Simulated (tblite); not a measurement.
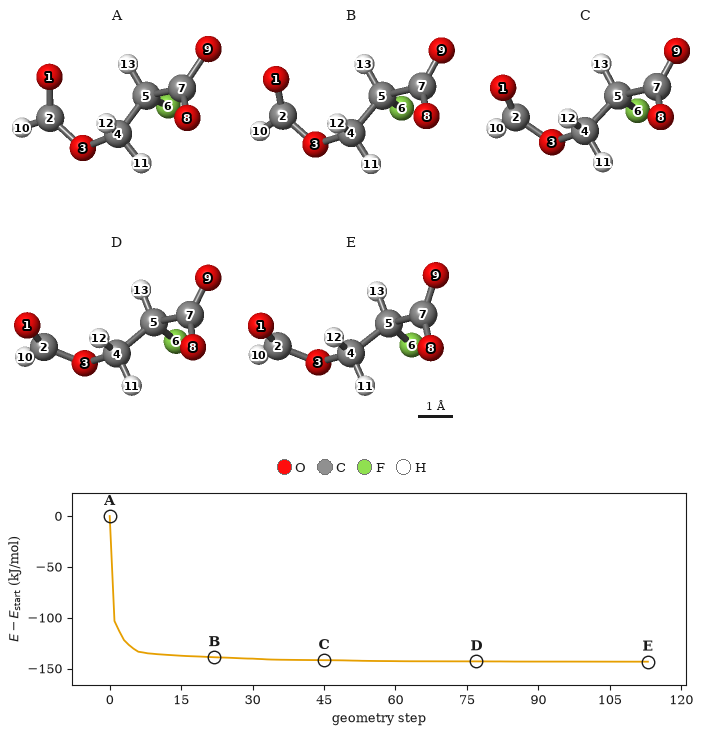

Frames of a relaxation of C$_{4}$H$_{4}$FO$_{4}$ (charge −1), marked on the history of the run. A ball-and-stick model, seen at a tilt.

Level of theory: GFN2-xTB geometry optimisation, gas phase in tblite 0.8.0. 

What happens along the run?

Answer. After 113 geometry steps the energy has fallen by 143.2 kJ/mol. The atom that moves furthest after the best rigid fit is O1 (1.16 Å). Largest moves by element: O 1.16 Å, H 0.58 Å, F 0.46 Å, C 0.26 Å. Some distances before and after: C7–O9 1.402 → 1.225 Å, C5–C7 1.503 → 1.642 Å, O1–C2 1.273 → 1.201 Å, C2–O3 1.369 → 1.304 Å. Bond angles that change, for instance: O3–C2–H10 122.2° → 108.3°, O8–C7–O9 121.0° → 132.4°, O1–C2–H10 114.2° → 122.5°. Among other motions, groups turn about O3–C4 by about 55°, C5–C7 by about 30°. Cost: 0.62 s on 1 thread of Arm Neoverse V1, on a shared host. From step 0 to 22: O1 moves most (0.26 Å), energy −138.9 kJ/mol. From step 22 to 45: O1 moves most (0.44 Å), energy −2.87 kJ/mol. From step 45 to 77: O1 moves most (0.45 Å), energy −1.20 kJ/mol. From step 77 to 113: O9 moves most (0.23 Å), energy −0.28 kJ/mol.

```tsv
step	E − E(0), kJ/mol
0	0.00
1	-103.26
2	-113.16
3	-121.98
4	-126.67
5	-130.45
6	-133.46
7	-134.18
8	-135.05
9	-135.44
10	-135.89
15	-137.42
21	-138.69
26	-139.59
32	-140.71
37	-141.40
43	-141.69
48	-141.90
53	-142.40
59	-142.68
64	-142.85
70	-142.91
75	-142.95
80	-143.01
86	-143.15
91	-143.16
97	-143.18
102	-143.21
108	-143.24
113	-143.25
```
